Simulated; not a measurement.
Run report: SnGe3O8, single-point calculation

- system: SnGe3O8 (12 atoms in the cell)
- method: DFT PBE, scalar-relativistic, plane waves, PAW, no spin polarisation

The structure was made by a generator, so it may or may not be a known phase.

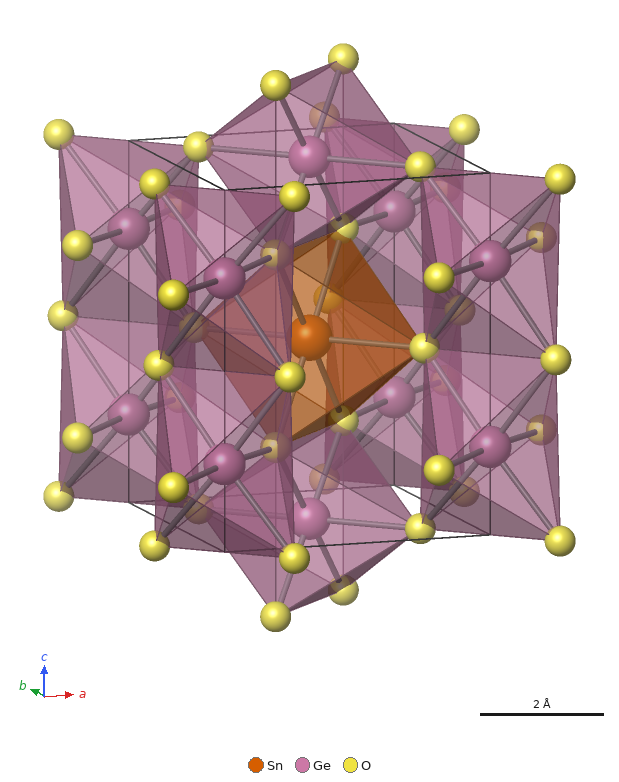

*The input geometry (polyhedral view of the cell of the calculation, seen slightly off an axis; polyhedra are completed across the faces of the cell). An atom can appear more than once, as a periodic image.*

Input file
```yaml
crystal:
  lattice:
    - [3.2102149, -3.2563649, 0.0]
    - [3.2102149, 3.2563649, 0.0]
    - [0.0, 0.0, 5.9914859]
  atoms:
    - { symbol: Sn, position: [0.5, 0.5, 0.5] }
    - { symbol: Ge, position: [0.0, 0.0, 0.756697] }
    - { symbol: Ge, position: [0.0, 0.0, 0.243303] }
    - { symbol: Ge, position: [0.5, 0.5, 0.0] }
    - { symbol: O, position: [0.699053, 0.699053, 0.765984] }
    - { symbol: O, position: [0.699053, 0.699053, 0.234016] }
    - { symbol: O, position: [0.806688, 0.193312, 0.0] }
    - { symbol: O, position: [0.818708, 0.181292, 0.5] }
    - { symbol: O, position: [0.300947, 0.300947, 0.765984] }
    - { symbol: O, position: [0.300947, 0.300947, 0.234016] }
    - { symbol: O, position: [0.193312, 0.806688, 0.0] }
    - { symbol: O, position: [0.181292, 0.818708, 0.5] }
basis:
  ecutwfc: 420
kpoints:
  mp_grid: { grid: [4, 4, 4] }
hamiltonian:
  xc: pbe
scf:
  occupations: { method: gaussian, width: 0.1 }
  lower_state_search: "off"
output:
  forces: true
  stress: true
  eigenvalues: true
```

Command:
```bash
dft run input.yaml --threads 4 --pin off --max-ram 8192MiB --backend cpu --events-out ev --progress --plain --runs-dir out
```

Output
```
Engine: dft, aarch64-unknown-linux-gnu
Pseudopotentials: kind: paw
Pseudopotential: Sn, paw, valence charge 14, recommended cutoff 420 eV (normal), Sn.paw
Pseudopotential: Ge, paw, valence charge 14, recommended cutoff 420 eV (normal), Ge.paw
Pseudopotential: O, paw, valence charge 6, recommended cutoff 420 eV (normal), O.paw
Functional definition: PBE
  parameter kappa = 0.804
  parameter beta = 0.06672455060314922
  exchange = pbe_x(kappa = kappa, mu = beta*pi^2/3)
  correlation = pbe_c(beta = beta)
Crystal: 12 atoms, lattice volume = 125.266 Å³
Basis set: ecut = 420 eV, 2465 PW (Γ), exchange–correlation on 64×64×90 points (8 copies of the dense FFT grid, shifted against one another)
Bands: 64, of which v1, the nominal top of the filled ones, is band 52 counted from 1 (51 counted from 0)
Symmetry: 8 space group operations
Space group: Cmmm (ITA 65), of the structure as read, at distance tolerance 5.0e-5 Å
k-points: 21 of 64
Non-local potential: Sn, projectors of the file, l = 0: 2, l = 1: 2, l = 2: 2, l = 3: 2
Non-local potential: Ge, projectors of the file, l = 0: 2, l = 1: 2, l = 2: 3, l = 3: 1
Non-local potential: O, projectors of the file, l = 0: 2, l = 1: 2, l = 2: 1
PAW form: soft (Blöchl's): semilocal exchange-correlation on the pseudo side does not see the compensation charge
PAW one-centre angular grid: Sn, 590 points (default); XC on 64 Gauss nodes
PAW one-centre angular grid: Ge, 590 points (default); XC on 64 Gauss nodes
PAW one-centre angular grid: O, 110 points (default); XC on 64 Gauss nodes
Initial density: superposition of atomic densities (neutral atoms: chi_scale 0, normalization atom), corrected by the library's trained network
Initial wavefunctions: pseudopotential atomic-orbital guess
Functional: x = pbe(κ = 0.804, μ = 0.2195149727645171), c = pbe(β = 0.06672455060314922)
SCF iter   1: F=—  HF=-23447.594135 eV  |F-HF|=—  |Δ(HF+E_count)|=         —  Δρ=1.58e-3  dr2=2.67e-3  ethr=1.77e-3  ⟨swp⟩=5.9  Hψ=5209  notcnv=0  defer=29
preconditioner: auto → Resta (q_TF=auto, 2.645 Å⁻¹)  ε∞=3.5  [insulator: Δε(μ)=0.887 eV  Ē_g=21.281 eV  σ=0.100 eV  W_gap=1.00  n_scr=36 (ndim 8)  ℏωp=33.8 eV  f_vac=0.024  D(μ)=0.00/eV (n_scr^D=0)  ε∞_Penn≈3.5]
SCF iter   2: F=—  HF=-23447.593058 eV  |F-HF|=—  |Δ(HF+E_count)|=   1.08e-3  Δρ=8.87e-4  dr2=5.22e-4  ethr=2.56e-6  ⟨swp⟩=2.0  Hψ=2645  notcnv=0  defer=41
SCF iter   3: F=—  HF=-23447.593511 eV  |F-HF|=—  |Δ(HF+E_count)|=   4.54e-4  Δρ=3.88e-4  dr2=1.61e-4  ethr=5.02e-7  ⟨swp⟩=2.2  Hψ=2087  notcnv=0  defer=8
automatic band count: iteration 3 solves 61 bands in place of 64: the levels show a gap, and the empty bands left out lie too high to hold charge; the band table lists the bands solved (type scf.n_extra_bands for more)
SCF iter   4: F=—  HF=-23447.593625 eV  |F-HF|=—  |Δ(HF+E_count)|=   1.14e-4  Δρ=8.50e-5  dr2=7.70e-6  ethr=1.55e-7  ⟨swp⟩=2.0  Hψ=1683  notcnv=0  defer=8
SCF iter   5: F=—  HF=-23447.593771 eV  |F-HF|=—  |Δ(HF+E_count)|=   1.46e-4  Δρ=3.52e-5  dr2=1.20e-6  ethr=7.41e-9  ⟨swp⟩=2.0  Hψ=2286  notcnv=0  defer=8
SCF iter   6: F=—  HF=-23447.593771 eV  |F-HF|=—  |Δ(HF+E_count)|=   4.21e-7  Δρ=1.40e-5  dr2=2.02e-7  ethr=1.16e-9  ⟨swp⟩=2.0  Hψ=2287  notcnv=0  defer=8
SCF iter   7: F=-23447.593772 eV  HF=-23447.593772 eV  |F-HF|=8.53e-9  |Δ(HF+E_count)|=   1.24e-7  Δρ=5.76e-6  dr2=3.24e-8  ethr=9.62e-11  ⟨swp⟩=10.2  Hψ=5085  notcnv=0
SCF 1 converged in 7 iterations: F = -23447.593772 eV  dr2 = 3.24e-8
  greatest PAW one-centre occupation: 0.999 electrons in one spin orbital (limit 2), on the Ge atom at site 3 (counted from 0), in its partial waves of l = 2
SCF converged after 7 iterations
Free energy (F): -23447.593772 eV
Harris-Foulkes:  -23447.593772 eV  (|F-HF|=8.53e-9)
Internal energy: -23447.593772 eV  (E = F + TS)
E sigma→0 (E₀):  -23447.593772 eV
Fermi energy:    9.877008 eV
--- Per-component energies (eV) ---
  E_band       = -413.130641
  E_kinetic    = 1931.525012
  E_local      = -9944.999522  (includes V_loc(G=0)·N_el)
  E_nonlocal   = 1631.653621
  E_hartree    = 4320.487845
  E_xc         = -1192.187162
  E_vxc        = -1036.276785  (∫ρ·V_xc dr)
  E_paw        = -11496.127303  (= ΣΔE_a)
  E_vpaw       = -1636.027585  (= ΣTr[D̂ρ^β])
  E_aug_tail   = 0.021011  (compensation charges beyond the density's cutoff)
  E_ewald      = -8697.967273
  E_smearing   = -0.000000  (= −TS)
  E_closure    = -0.000000  (closes the sum)
  Σ components = -23447.593772   (vs F -23447.593772, Δ=0.00e0)
--- Forces (eV/Å), atoms counted from 1 ---
  atom   1  Sn     0.00000000     0.00000000     0.00000000
  atom   2  Ge     0.00000000    -0.00000000     0.00292635
  atom   3  Ge    -0.00000000     0.00000000    -0.00292635
  atom   4  Ge     0.00000000    -0.00000000     0.00000000
  atom   5  O      0.00232414    -0.00000000    -0.00067537
  atom   6  O      0.00232414    -0.00000000     0.00067537
  atom   7  O     -0.00000000     0.00204474    -0.00000000
  atom   8  O      0.00000000     0.00335973     0.00000000
  atom   9  O     -0.00232414     0.00000000    -0.00067537
  atom  10  O     -0.00232414     0.00000000     0.00067537
  atom  11  O      0.00000000    -0.00204474     0.00000000
  atom  12  O     -0.00000000    -0.00335973    -0.00000000
  max |Σ_I F_I| component: 3.04e-18 eV/Å
--- Stress (GPa, compression-positive) ---
       -0.021107       0.000000       0.000000
        0.000000       0.000868       0.000000
        0.000000       0.000000      -0.048196
  P = ⅓ Tr σ = -0.0228 GPa (-0.228 kbar)
--- Band table (eV; the first three rows and the last of 21) ---
  k-point 0: bands = ["-15.0034", "-14.9604", "-14.9349", "-14.8501", "-14.8361", "-14.7581", "-14.7464", "-14.7291", "-14.7052", "-14.7030", "-14.6965", "-14.6917", "-14.6838", "-14.6583", "-14.6554", "-11.5413", "-11.4964", "-11.0474", "-10.8485", "-10.8432", "-10.5953", "-8.8493", "-8.5772", "-8.4091", "-8.0437", "-7.2275", "-7.1748", "-6.9887", "-0.2390", "0.4995", "1.3901", "3.9690", "4.2719", "4.5510", "4.7014", "4.7217", "4.7839", "4.9788", "5.5032", "5.8007", "6.4865", "6.4935", "7.1538", "7.3050", "7.5296", "7.5634", "7.7579", "7.7839", "7.7849", "8.6206", "8.7358", "9.4393", "10.3147", "14.7278", "14.8715", "15.2850", "15.5670", "16.2191", "19.1339", "19.6045", "19.7894"]
  k-point 1: bands = ["-14.9874", "-14.9325", "-14.9314", "-14.8641", "-14.8233", "-14.7875", "-14.7393", "-14.7305", "-14.7043", "-14.7020", "-14.6930", "-14.6913", "-14.6833", "-14.6734", "-14.6636", "-11.5309", "-11.5177", "-11.0130", "-10.8492", "-10.8432", "-10.5210", "-9.5172", "-8.2072", "-7.9809", "-7.9251", "-7.3104", "-7.2714", "-7.1905", "-0.4190", "0.3524", "2.2749", "4.2080", "4.2549", "4.6118", "4.7486", "4.8572", "4.8732", "5.3496", "5.4995", "5.6345", "5.9121", "6.1591", "6.5014", "6.6855", "6.9587", "7.1211", "7.9803", "8.0001", "8.1891", "8.5879", "8.7744", "9.3123", "11.3796", "14.0683", "15.2763", "15.8542", "16.3377", "16.8886", "18.3643", "18.7921", "19.3852"]
  k-point 2: bands = ["-14.9676", "-14.9278", "-14.8789", "-14.8739", "-14.8486", "-14.8126", "-14.7310", "-14.7188", "-14.7070", "-14.7032", "-14.6995", "-14.6946", "-14.6829", "-14.6819", "-14.6731", "-11.5642", "-11.4959", "-10.9764", "-10.8499", "-10.8432", "-10.3004", "-10.0398", "-7.8370", "-7.6602", "-7.6152", "-7.5922", "-7.5614", "-7.3771", "-0.5623", "0.3266", "3.7847", "3.9710", "4.2074", "4.5424", "4.5650", "4.9460", "4.9888", "5.5737", "5.8289", "5.8374", "5.9072", "5.9097", "5.9678", "5.9881", "6.1434", "6.1986", "8.1887", "8.2630", "8.4847", "8.6557", "8.7503", "9.0676", "12.7259", "13.1372", "15.7157", "16.2039", "17.8446", "17.9205", "17.9265", "18.0169", "18.4135"]
  k-point 20: bands = ["-14.9296", "-14.9142", "-14.8822", "-14.8819", "-14.8755", "-14.8502", "-14.7314", "-14.7159", "-14.7078", "-14.7074", "-14.6943", "-14.6928", "-14.6884", "-14.6823", "-14.6734", "-11.6433", "-11.5821", "-10.9750", "-10.8531", "-10.8321", "-9.1953", "-8.8317", "-8.7132", "-8.5454", "-7.9714", "-7.8058", "-7.7475", "-7.6912", "0.9170", "1.2320", "1.5225", "1.9550", "4.6715", "4.6784", "4.7281", "4.8347", "5.1764", "5.5100", "5.5117", "5.6045", "5.9640", "6.0847", "6.1462", "6.4022", "8.0264", "8.0807", "8.1586", "8.1752", "8.3318", "8.4294", "8.5043", "8.6141", "13.7597", "13.8808", "14.2816", "14.3377", "18.2297", "18.3874", "19.0108", "19.1485", "19.5392"]
```

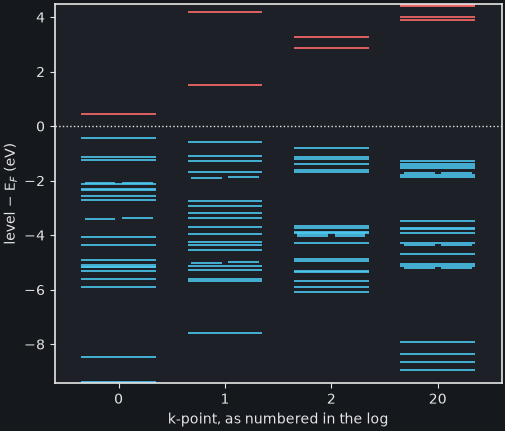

*Kohn–Sham levels near the Fermi level (dotted) at the few k-points that the log prints; levels within 0.02 eV of each other stand side by side.*

Among these points the highest filled and lowest empty levels are 0.88 eV apart, which is the gap on the mesh.

Key numbers

- outcome: converged
- space group (tolerance 0.01 Å): Cmmm (65)
- electrons treated: 104
- free energy: −23447.5938 eV
- Fermi energy: 9.877 eV
- gap on the k-point mesh: 0.88 eV
- pressure: −0.02 GPa
- largest force (length of the vector): 0.003 eV/Å
- hardware: 4 threads of Arm Neoverse V2, 112 GiB of memory available, shared host
- wall time: 2.9 s (CPU time 11 s)
- peak memory: 0.57 GiB
